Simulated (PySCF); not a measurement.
**H10O4Si4: density, localisation and related maps**

Input file:

```
{"job": {"kind": "nmr", "xc": "PBE0", "basis": "pcSseg-1"}, "charge": 0, "multiplicity": 1}
O      2.224623     1.076663    -0.845523
Si     1.182262     2.136042    -0.097351
O      0.400921     1.398642     1.163317
Si    -0.236022    -0.068383     1.571909
O     -1.784714    -0.163793     1.035421
Si    -2.802287    -0.210949    -0.275110
O      0.669408    -1.259675     0.892139
Si     1.092832    -1.982976    -0.545467
H      3.002981     0.805519    -0.348824
H      1.911013     3.301485     0.472402
H      0.210012     2.528116    -1.147237
H     -0.219727    -0.211697     3.035860
H     -2.516026     0.932863    -1.192122
H     -2.610492    -1.491111    -1.020556
H     -4.206042    -0.123698     0.213974
H      0.395353    -1.329926    -1.691698
H      2.570520    -1.907790    -0.723417
H      0.687726    -3.417580    -0.485104
```

Launched as:

```sh
OMP_NUM_THREADS=1 python probes_run.py task.json out
```

Geometry: PBE0-D3(BJ)/def2-SVP.

Method: PySCF 2.14.0, PBE0/pcSseg-1, SCF density, gas phase, non-relativistic.

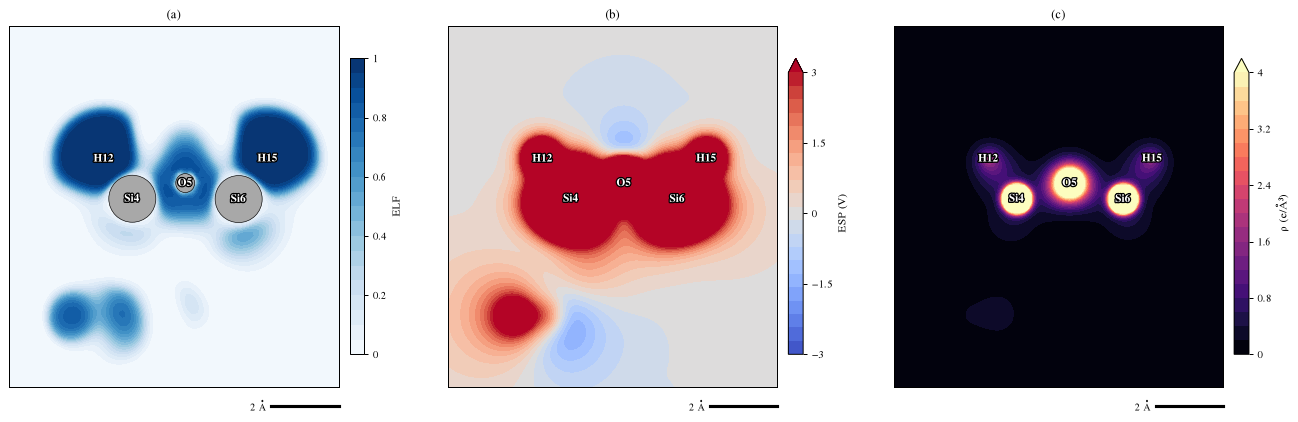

Figure 1. (a) ELF; (b) electrostatic potential; (c) electron density on the plane of atoms Si4, O5 and Si6. Grey discs cover the atomic cores in the ELF map.

Describe what can be read from this map.

- The plane passes through Si, O and H nuclei.
- Si–O (1.64 Å): the density is about 1.1 e/Å³ at the midpoint; the ELF peaks at about 0.85 between the atoms: a shared but strongly polarised pair.
- Si–H (1.47 Å): ρ is about 0.86 e/Å³ halfway; the ELF climbs to about 1 towards the hydrogen, as it does in any bond to H.
- The ELF also peaks beside O5, away from the bonds: lone-pair regions.
- In this plane, outside the dense part of the molecule, the potential is most negative (−1.5 V) near O1, which lies off the plane.

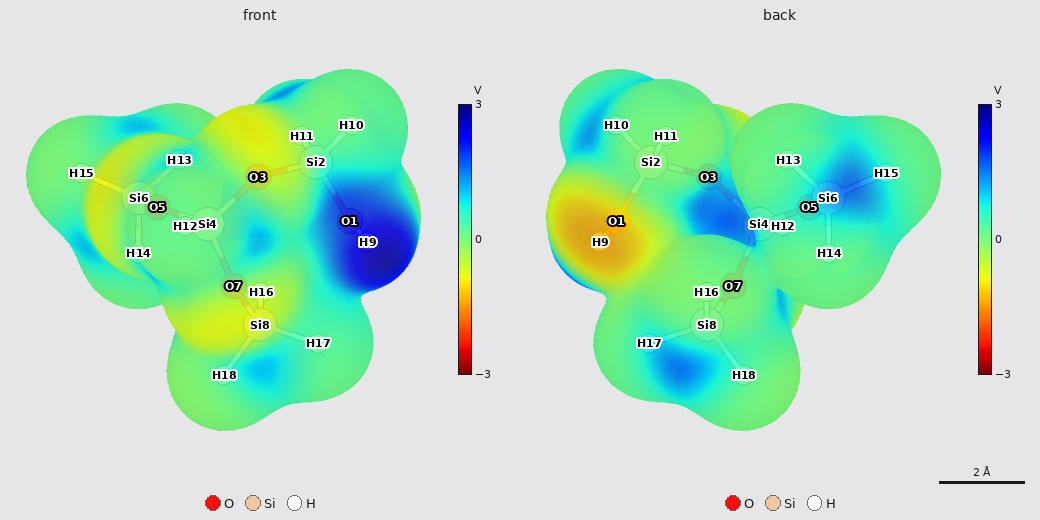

Figure 2. The molecular electrostatic potential painted on the density surface at 0.002 e/bohr³, seen from the front and from behind; red is negative and blue positive.

Where is the surface potential most negative and most positive?

The most negative region (about −1.2 V, or −28 kcal/mol for a unit charge) lies over O1, the most positive (about +2.6 V, or +60 kcal/mol for a unit charge) over H9. O1 is a likely acceptor of a hydrogen bond.

How polar is the molecule by this calculation?

Its dipole moment is 0.93 D.

The PBE0/pcSseg-1 NMR shielding run behind this (18 atoms in its input) took 1.7 min of wall time on one thread of Arm Neoverse N1, with a peak memory of 1 GiB. The host was shared, so the time is rough.
